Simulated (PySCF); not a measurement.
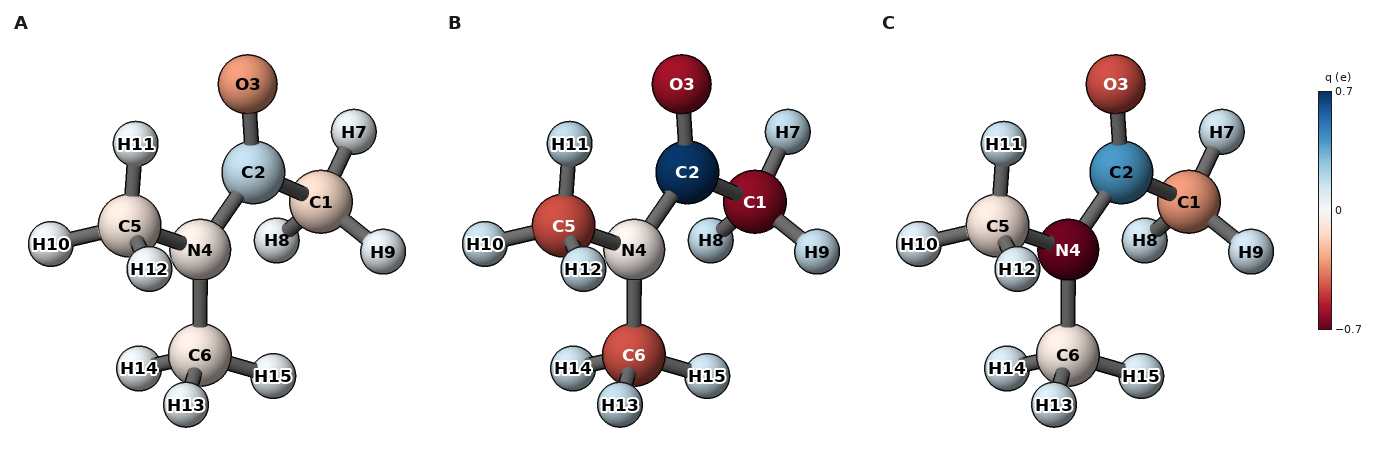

Atomic charges of one calculation by 3 schemes, on one colour scale. The computed structure is the end point of a GFN2-xTB optimisation. No frequency run is at hand to confirm it as a minimum. Computed with PBE0/pcSseg-1 (PySCF 2.14.0).

Question: The schemes are ESP-fitted, Hirshfeld, Mulliken. Which panel shows which?

Answer: A Hirshfeld, B ESP-fitted, C Mulliken.

List the charges (e), one line for each set of equivalent atoms.

| atom | Hirshfeld | ESP-fitted | Mulliken |
| --- | --- | --- | --- |
| C1 | −0.12 | −0.62 | −0.30 |
| C2 | 0.17 | 0.68 | 0.41 |
| O3 | −0.30 | −0.59 | −0.45 |
| N4 | −0.05 | −0.04 | −0.68 |
| C5 | −0.07 | −0.45 | −0.07 |
| C6 | −0.06 | −0.45 | −0.06 |
| H7 | 0.05 | 0.18 | 0.15 |
| H8 | 0.05 | 0.17 | 0.13 |
| H9 | 0.05 | 0.17 | 0.14 |
| H10 | 0.04 | 0.16 | 0.11 |
| H11 | 0.05 | 0.18 | 0.15 |
| H12 | 0.04 | 0.15 | 0.11 |
| H13 | 0.05 | 0.17 | 0.12 |
| H14 | 0.04 | 0.15 | 0.12 |
| H15 | 0.05 | 0.15 | 0.12 |

Timing: the PBE0/pcSseg-1 NMR shielding run behind this (15 atoms in its input) took 15 s of wall time on one thread (processor not recorded).
